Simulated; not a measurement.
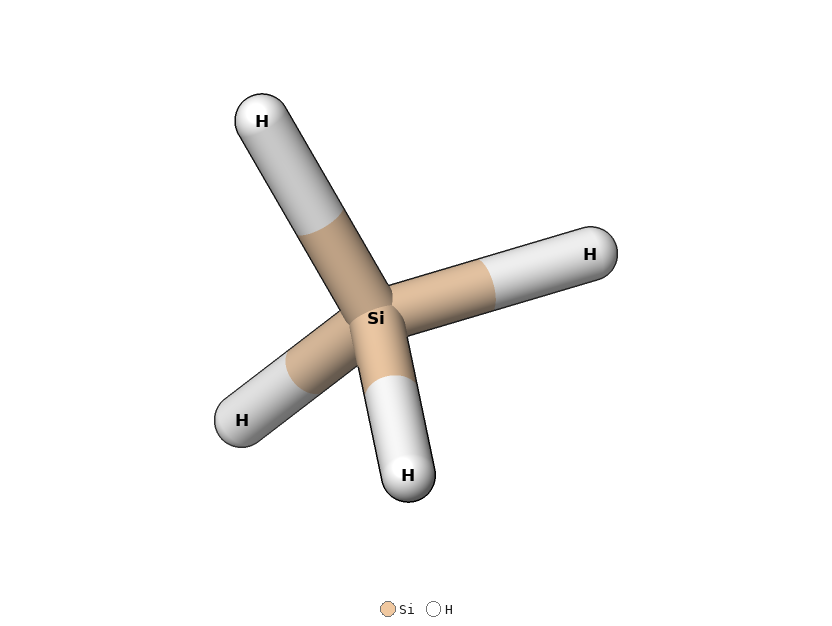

Source: calculation with the program.

Stick drawing of a structure.

Question: Give the formula.

Answer: SiH₄, 5 atoms: 1 silicon and 4 hydrogen.

Question: How many bonds of each kind are drawn?

Answer: 4 Si–H. Sticks follow a distance rule.

Question: How many atoms are distinct by symmetry?

Answer: 2: 1 Si, 4 H.

Time and hardware: the PBE0-D4/def2-TZVP relaxation behind this (5 atoms in its input) took 0.75 s on 4 threads of Arm Neoverse V2. The host was shared, so the time is rough. The program was a development build.
